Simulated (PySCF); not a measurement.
## Electronic structure of C₆H₉NOS in real space

```xyz
18

C    -2.8799    0.4757    0.1441
N    -1.5556   -0.0539   -0.0184
C    -1.1730   -0.9520   -0.9650
C     0.1493   -1.2530   -0.7816
C     0.5838   -0.4955    0.3261
S     2.2170   -0.4826    1.0764
C     2.9865    0.5156   -0.2872
O     2.1116    0.4216    2.2248
C    -0.4947    0.2214    0.7773
H    -2.8283    1.4564    0.6155
H    -3.3620    0.5743   -0.8284
H    -3.4895   -0.1807    0.7718
H    -1.8660   -1.3100   -1.7010
H     0.7437   -1.9259   -1.3664
H     2.4716    1.4670   -0.3580
H     2.8987   -0.0447   -1.2105
H     4.0303    0.6742   -0.0363
H    -0.5522    0.8984    1.6052
```

Geometry: GFN2-xTB.

Computed with PySCF, PBE0/pcSseg-1, SCF density, gas phase, non-relativistic.

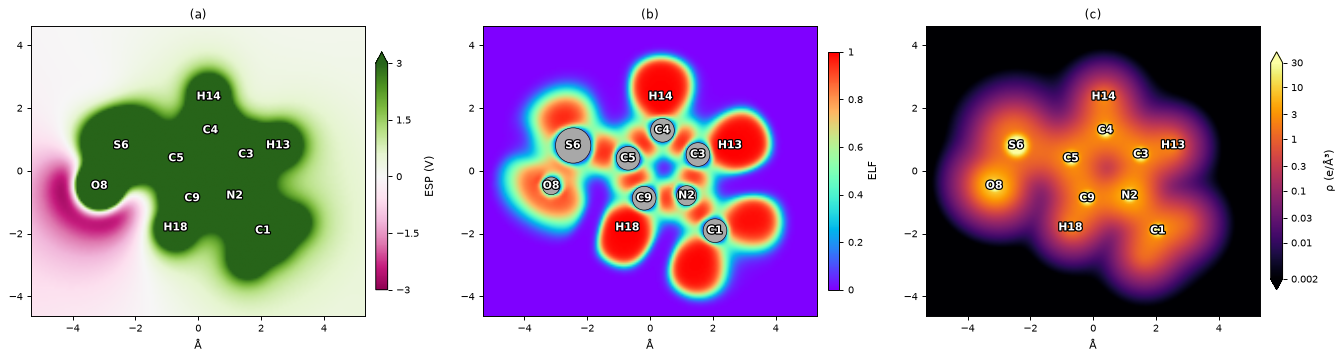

Figure 1. (a) electrostatic potential; (b) electron localisation function; (c) total electron density on the plane of atoms C4, C5 and S6. Grey discs cover the atomic cores in the ELF map.

**What do the fields say about this system?**

- Atoms in the plane: C, N, S, O and H.
- C–N (1.35 Å): ρ is about 2.3 e/Å³ halfway; the ELF peaks at about 0.90 between the atoms (localised, covalent bonding).
- C–C (1.37 Å): ρ at the midpoint is about 2.2 e/Å³; the ELF peaks at about 0.95 between the atoms (localised, covalent bonding).
- S–O (1.47 Å): the density is about 2.1 e/Å³ at the midpoint; the ELF peaks at about 0.80 between the atoms, as expected for a short, strongly polar bond.
- C–S (1.80 Å): ρ is about 1.3 e/Å³ halfway; the ELF peaks at about 0.95 between the atoms; a shared electron pair.
- C–H (1.07 Å): ρ at the midpoint is about 2.1 e/Å³; the ELF climbs to about 1 towards the hydrogen, as it does in any bond to H (a covalent bond by its length).
- The ELF also peaks beside O8 and S6, away from the bonds: lone-pair regions.
- In this plane, outside the dense part of the molecule, the potential is most negative (−2.7 V) near O8.

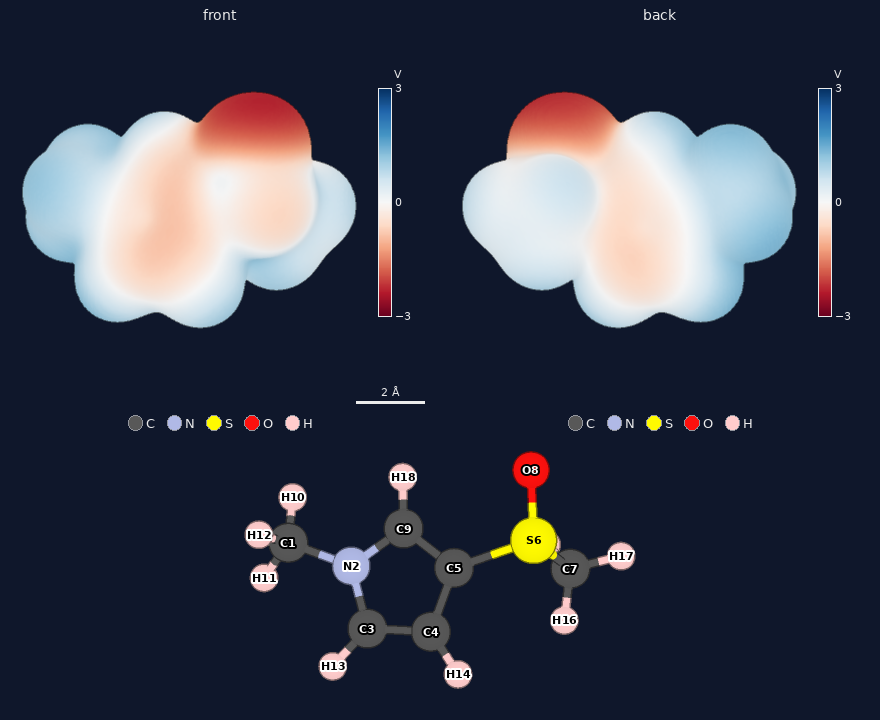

Figure 2. The molecular electrostatic potential painted on the density surface at 0.002 e/bohr³, seen from the front and from behind; the colour scale runs from red (negative) to blue (positive). The bare structure is drawn below in the same view.

**Which sites attract a positive test charge, and which a negative one?**

A positive charge is drawn to the negative regions and a negative charge to the positive ones. The most negative region (about −2.3 V) lies over O8, the most positive (about +1.3 V) over H11 and H13. O8 is a likely acceptor of a hydrogen bond.

The PBE0/pcSseg-1 NMR shielding run behind this (18 atoms in its input) needed 73 s (wall time) on one thread of Intel Xeon Platinum 8259CL, with a peak memory of 0.88 GiB. The host was shared, so the time is rough.
